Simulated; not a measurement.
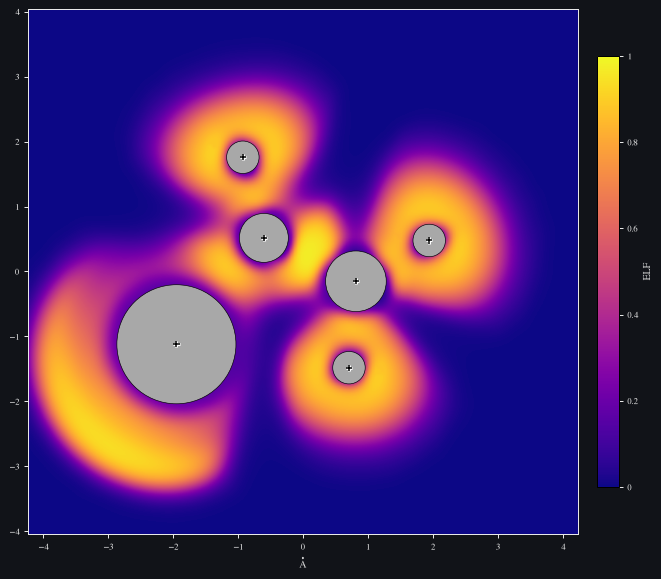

The electron localisation function on a plane through atoms (crosses mark nuclei in the plane; grey discs cover the cores).

Level of theory: isolated molecule in a Gaussian basis; Kohn-Sham density functional theory, functional PBE0.

Candidates:
A. CBF3Ga (SMILES FB(F)[C+](F)[Ga]) (charge +1, triplet)
B. C2HSi2 (SMILES [Si]#CC#[SiH]) (doublet)
C. F2GeHSi2 (SMILES F[Si]1(F)[SiH]=[Ge]1) (doublet)

### Which candidate gave the map?

Candidate A: CBF3Ga on the molecular plane, which holds C, B, F and Ga. C–F (1.28 Å): the ELF peaks at about 0.85 between the atoms, as expected for a polar covalent bond. B–F (1.29 Å): the ELF peaks at about 0.85 between the atoms; a short, strongly polar bond.

Time and hardware: 3 timed runs behind this (inputs of 5 to 6 atoms) took 13 to 21 s of wall time each, on 1 to 2 threads of Intel Xeon 6975P-C (Granite Rapids). The hosts were shared with other jobs. The program was a development build.
